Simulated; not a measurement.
# One shape, several levels: singlet AlH3N+

Aim: a comparison of 6 runs (B3LYP/STO-3G, BLYP/STO-3G, CAM-B3LYP/STO-3G, PBE0/STO-3G, r2SCAN/STO-3G, wB97M-V/STO-3G) of singlet AlH3N+. 

The results are computed with an electronic-structure code.

## (1) Starting point

AlH3N+ has 5 atoms, charge +1, and is taken as a singlet. SMILES of the parent species: `[NH2][AlH]`. The shape is that of a PBE0-D4/def2-TZVP optimisation. That shape belongs to the parent species and isn't relaxed for this state.

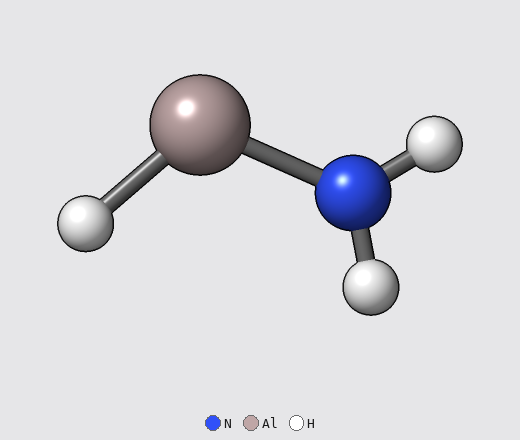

The structure, seen from a chosen angle (nitrogen blue, aluminium light grey, hydrogen white).

## (2) The energy at B3LYP/STO-3G (run 1)

File run.yaml:

```yaml
crystal:
  periodic: [false, false, false]
  atoms:
    - symbol: "N"
      position_ang: [-0.116600, -0.660800, 0.175100]
    - symbol: Al
      position_ang: [0.836600, 0.833900, 0.120800]
    - symbol: H
      position_ang: [0.148500, -1.505300, 0.655500]
    - symbol: H
      position_ang: [-1.010300, -0.782800, -0.277400]
    - symbol: H
      position_ang: [0.191800, 2.041400, -0.715400]
basis:
  gaussian:
    orbitals: STO-3G
total_charge: 1
magnetization:
  spin_polarized: false
hamiltonian:
  xc: {name: B3LYP}
accuracy: high
```

Run with:

```
$ dft run run.yaml --threads 1 --pin off --max-ram 2610MiB --events-out events.jsonl --progress --plain --runs-dir runs
```

What it wrote:

```text
Warning: RAYON_NUM_THREADS=1 ignored (pool sized by the plan → 1); use --threads N
Functional definition: B3LYP
  name "B3LYP"
  parameter a0 = 0.2
  parameter ax = 0.72
  parameter ac = 0.81
  exchange = (1 - a0 - ax)*slater_x + ax*b88_x + a0*exact_x
  correlation = (1 - ac)*vwn_rpa_c + ac*lyp_c
287 factors; integrals over basis functions are off by at most 1.1e-8 eV
mean field evaluation 1: about -8022.3551 eV, gradient 4.5e1 eV
mean field evaluation 2: about -7986.8387 eV, gradient 9.5e1 eV
mean field evaluation 4: about -8029.9980 eV, gradient 3.6e0 eV
mean field evaluation 8: about -8030.0339 eV, gradient 2.1e-1 eV
mean field evaluation 16: about -8030.0341 eV, gradient 3.0e-6 eV
mean field -8030.03409442 eV, -295.0983100174 hartree, gradient 1.0e-8 eV, S^2 0.000000; 0 other end points of the search recorded, 0 dependent functions left out
reference -8030.03412224 eV, -295.0983110396 hartree; 11, 11 occupied and 6, 6 virtual orbitals, 287 factors
Total energy: -8030.03412224 eV, -295.0983110396 hartree
```

Run time: 1.1 s. Hardware: 1 thread of Intel Xeon Platinum 8259CL at 2.50GHz (Skylake/Cascade Lake), shared host; peak memory 0.11 GiB.

## (3) A single-point energy at BLYP/STO-3G (run 2)

File input.yaml:

```yaml
crystal:
  periodic: [false, false, false]
  atoms:
    - symbol: N
      position_ang: [-0.116600, -0.660800, 0.175100]
    - symbol: Al
      position_ang: [0.836600, 0.833900, 0.120800]
    - symbol: H
      position_ang: [0.148500, -1.505300, 0.655500]
    - symbol: H
      position_ang: [-1.010300, -0.782800, -0.277400]
    - symbol: H
      position_ang: [0.191800, 2.041400, -0.715400]
basis:
  gaussian: {orbitals: STO-3G}
accuracy: high
total_charge: 1
hamiltonian: {xc: {name: BLYP}}
```

Run with:

```
$ dft run input.yaml --threads 1 --pin off --max-ram 2610MiB --events-out events.jsonl --progress --plain --runs-dir runs
```

What it wrote:

```text
Warning: RAYON_NUM_THREADS=1 ignored (pool sized by the plan → 1); use --threads N
Functional definition: BLYP
  name "BLYP"
  parameter beta = 0.0042
  parameter a = 0.04918
  parameter b = 0.132
  parameter c = 0.2533
  parameter d = 0.349
  exchange = b88_x(beta = beta)
  correlation = lyp_c(a = a, b = b, c = c, d = d)
287 factors; integrals over basis functions are off by at most 1.1e-8 eV
mean field evaluation 1: about -8019.0542 eV, gradient 5.0e1 eV
mean field evaluation 2: about -7975.3045 eV, gradient 1.1e2 eV
mean field evaluation 4: about -8028.2973 eV, gradient 6.5e0 eV
mean field evaluation 8: about -8028.5118 eV, gradient 1.4e-1 eV
mean field evaluation 16: about -8028.5119 eV, gradient 1.4e-6 eV
mean field -8028.51192655 eV, -295.0423713798 hartree, gradient 2.0e-8 eV, S^2 0.000000; 1 other end points of the search recorded, 0 dependent functions left out
reference -8028.51196450 eV, -295.0423727744 hartree; 11, 11 occupied and 6, 6 virtual orbitals, 287 factors
Total energy: -8028.51196450 eV, -295.0423727744 hartree
```

It took 1.1 s on 1 thread of Intel Xeon Platinum 8259CL at 2.50GHz (Skylake/Cascade Lake), shared host.

## (4) A single-point energy at CAM-B3LYP/STO-3G (run 3)

File molecule.yaml:

```yaml
crystal:
  periodic: [false, false, false]
  atoms:
    - symbol: "N"
      position_ang: [-0.116600, -0.660800, 0.175100]
    - symbol: Al
      position_ang: [0.836600, 0.833900, 0.120800]
    - symbol: H
      position_ang: [0.148500, -1.505300, 0.655500]
    - symbol: H
      position_ang: [-1.010300, -0.782800, -0.277400]
    - symbol: H
      position_ang: [0.191800, 2.041400, -0.715400]
basis:
  gaussian: {orbitals: STO-3G}
total_charge: 1
hamiltonian: {xc: {name: CAM-B3LYP}}
accuracy: high
```

Run with:

```
$ dft run molecule.yaml --threads 1 --pin off --max-ram 2610MiB --events-out events.jsonl --progress --plain --runs-dir runs
```

What it wrote:

```text
Warning: RAYON_NUM_THREADS=1 ignored (pool sized by the plan → 1); use --threads N
Functional definition: CAM-B3LYP
  name "CAM-B3LYP"
  parameter alpha = 0.19
  parameter beta = 0.46
  parameter omega = 0.33/bohr
  parameter ac = 0.81
  exchange = (1 - alpha - beta)*b88_x + beta*b88_x_sr(omega) + alpha*exact_x + beta*exact_x_lr(omega)
  correlation = (1 - ac)*vwn5_c + ac*lyp_c
287 factors; integrals over basis functions are off by at most 1.1e-8 eV
137 factors; integrals over basis functions are off by at most 1.4e-9 eV
mean field evaluation 1: about -8021.9603 eV, gradient 4.2e1 eV
mean field evaluation 2: about -7991.9403 eV, gradient 8.3e1 eV
mean field evaluation 4: about -8028.4547 eV, gradient 2.3e0 eV
mean field evaluation 8: about -8028.4534 eV, gradient 1.0e-1 eV
mean field evaluation 16: about -8028.4535 eV, gradient 1.3e-6 eV
mean field -8028.45348404 eV, -295.0402236571 hartree, gradient 9.2e-8 eV, S^2 0.000000; 0 other end points of the search recorded, 0 dependent functions left out
reference -8028.45349756 eV, -295.0402241543 hartree; 11, 11 occupied and 6, 6 virtual orbitals, 287 factors
Total energy: -8028.45349756 eV, -295.0402241543 hartree
```

It took 1.2 s on 1 thread of Intel Xeon Platinum 8259CL at 2.50GHz (Skylake/Cascade Lake), shared host; peak memory 0.11 GiB.

Runs 4 to 5 aren't shown in full; the table further down has their settings and results.

## (5) A single-point energy at wB97M-V/STO-3G (run 6)

File molecule.yaml:

```yaml
crystal:
  periodic: [false, false, false]
  atoms:
    - {symbol: "N", position_ang: [-0.116600, -0.660800, 0.175100]}
    - {symbol: Al, position_ang: [0.836600, 0.833900, 0.120800]}
    - {symbol: H, position_ang: [0.148500, -1.505300, 0.655500]}
    - {symbol: H, position_ang: [-1.010300, -0.782800, -0.277400]}
    - {symbol: H, position_ang: [0.191800, 2.041400, -0.715400]}
basis:
  gaussian: {orbitals: STO-3G}
accuracy: high
hamiltonian: {xc: {name: wB97M-V}}
total_charge: 1
```

Run with:

```
$ dft run molecule.yaml --threads 1 --pin off --max-ram 2610MiB --events-out events.jsonl --progress --plain --runs-dir runs
```

What it wrote (excerpt; [...] marks lines left out):

```text
Warning: RAYON_NUM_THREADS=1 ignored (pool sized by the plan → 1); use --threads N
Functional definition: wB97M-V
  name "wB97M-V"
[...]
  gx(w, u) = 1 - cx + cx01*u + cx10*w
  gss(w, u) = css00 + css04*u^4 + css10*w + css20*w^2 + css43*w^4*u^3
  gos(w, u) = cos00 + cos10*w + (cos20 + cos21*u)*w^2 + (cos60 + cos61*u)*w^6
[...]
      + integral(e_c_pw_mod_opposite_spin*gos(b97_w_opposite, b97_u_opposite)) + vv10(b, c)
287 factors; integrals over basis functions are off by at most 1.1e-8 eV
132 factors; integrals over basis functions are off by at most 6.7e-10 eV
[...]
mean field -8030.35067910 eV, -295.1099442898 hartree, gradient 2.3e-8 eV, S^2 0.000000; 0 other end points of the search recorded, 0 dependent functions left out
reference -8030.35068158 eV, -295.1099443810 hartree; 11, 11 occupied and 6, 6 virtual orbitals, 287 factors
Total energy: -8030.35068158 eV, -295.1099443810 hartree
```

Wall time 13 s (1 thread of Intel Xeon Platinum 8259CL at 2.50GHz (Skylake/Cascade Lake), shared host); peak memory 0.28 GiB.

## (6) All runs side by side

| run | level | energy (Eh) | wall time |
| --- | --- | --- | --- |
| 1 | B3LYP/STO-3G | -295.098311 | 1.1 s |
| 2 | BLYP/STO-3G | -295.042373 | 1.1 s |
| 3 | CAM-B3LYP/STO-3G | -295.040224 | 1.2 s |
| 4 | PBE0/STO-3G | -294.921337 | 0.98 s |
| 5 | r2SCAN/STO-3G | -295.039206 | 2.1 s |
| 6 | wB97M-V/STO-3G | -295.109944 | 13 s |

## (7) Outcome

| quantity | value |
| --- | --- |
| run 6: total energy | -295.10994 Eh |

**Reading.** Totals of different functionals can't be ranked against each other. All runs together took 20 s, the longest 13 s.
